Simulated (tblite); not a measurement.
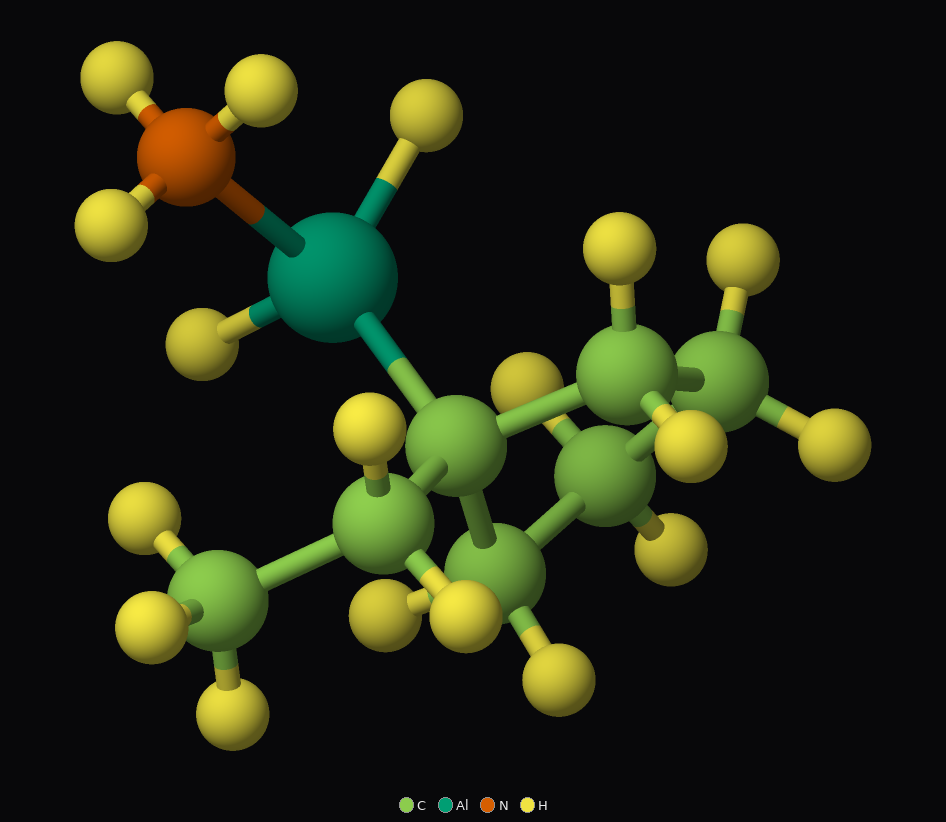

Computed geometry: GFN2-xTB optimisation. A GFN2-xTB frequency run at this geometry shows a minimum.

Draw it as a skeletal formula.

SMILES: CC[C]1([AlH2-][NH3+])CCCC1

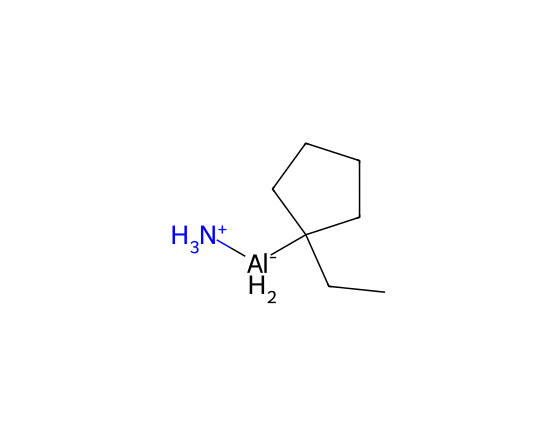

The GFN2-xTB harmonic vibrations run behind this (27 atoms in its input) took 1.3 s on one thread of Arm Neoverse V2, with a peak memory of 0.18 GiB. The host was shared with other jobs.
